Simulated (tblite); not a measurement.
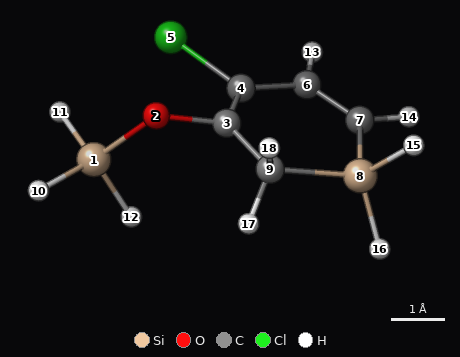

This is the input geometry for a relaxation of C5H9ClOSi2. Style: ball-and-stick. Shown from a free direction.

Computed with GFN2-xTB geometry optimisation, gas phase in tblite.

```xyz
18

Si    2.8529   -0.2750   -0.6463
O     1.7532    0.9941   -0.1568
C     0.4142    0.5463    0.0617
C     0.2429   -0.1386    1.1269
Cl    1.6934   -0.4173    2.1343
C    -0.9801   -0.7333    1.6293
C    -2.0669   -0.5661    0.9462
Si   -2.2265    0.3562   -0.6141
C    -0.5220    0.9582   -0.9671
H     3.8106    0.2208   -1.6489
H     3.6156   -0.8252    0.5000
H     2.0281   -1.3343   -1.2660
H    -0.9930   -1.3029    2.5720
H    -2.9767   -1.0259    1.3463
H    -3.1862    1.4829   -0.3582
H    -2.7528   -0.5029   -1.6974
H    -0.2376    0.5016   -1.9443
H    -0.4780    2.0675   -1.0292
```

What does the optimiser find from here?

Answer. H12 moves most after the best rigid fit: 1.37 Å. Largest moves by element: H 1.37 Å, Cl 1.04 Å, O 0.97 Å, C 0.44 Å, Si 0.29 Å. Near-neighbour distances that change, for instance: Si1–O2 1.749 → 1.634 Å, O2–C3 1.429 → 1.334 Å, C3–C4 1.278 → 1.347 Å, Si8–C9 1.842 → 1.902 Å. Among the angles between lasting bonds that change: Si1–O2–C3 113.9° → 140.1°, O2–Si1–H10 110.8° → 97.0°, O2–C3–C4 114.9° → 124.7°. Among other motions, torsion angles change about O2–C3 by about 75°, Si1–O2 by about 35°, Si8–C9 by about 35°. After 129 geometry steps the energy has fallen by 1.094 eV.

History of the run:

```tsv
step	E − E(0), eV
0	0.0000
1	-0.3748
2	-0.5644
3	-0.6650
4	-0.7265
5	-0.7897
6	-0.8179
7	-0.8418
8	-0.8580
9	-0.8693
10	-0.8782
16	-0.9297
23	-0.9609
29	-0.9772
35	-0.9878
41	-1.0043
48	-1.0177
54	-1.0225
60	-1.0256
66	-1.0285
73	-1.0361
79	-1.0455
85	-1.0647
91	-1.0766
98	-1.0863
104	-1.0915
110	-1.0929
116	-1.0933
123	-1.0937
129	-1.0938
```

Final geometry:

```xyz
18

Si    3.1428   -0.2760   -0.6168
O     1.6121    0.2684   -0.7871
C     0.4229    0.1835   -0.1879
C     0.1806   -0.5142    0.9388
Cl    1.5085   -1.3460    1.7096
C    -1.0862   -0.6723    1.6097
C    -2.2795   -0.3348    1.1034
Si   -2.4032    0.4026   -0.6077
C    -0.6213    1.0139   -0.8697
H     3.6913    0.3588   -1.8101
H     3.7677    0.2389    0.5980
H     3.2157   -1.7315   -0.7011
H    -1.0153   -1.1312    2.5884
H    -3.1581   -0.5290    1.7004
H    -3.3121    1.5523   -0.6678
H    -2.7930   -0.5894   -1.6201
H    -0.3506    1.0846   -1.9230
H    -0.5313    2.0277   -0.4687
```

The end point in the same view:

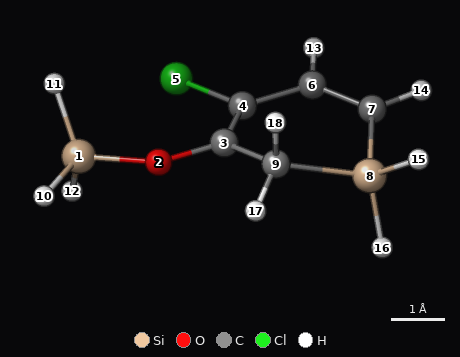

Time and hardware: the GFN2-xTB geometry optimisation behind this (18 atoms in its input) needed 4.9 s (wall time) on one thread of Intel Xeon at 2.5 GHz, with a peak memory of 0.18 GiB. The host was shared with other jobs, which can slow a run.
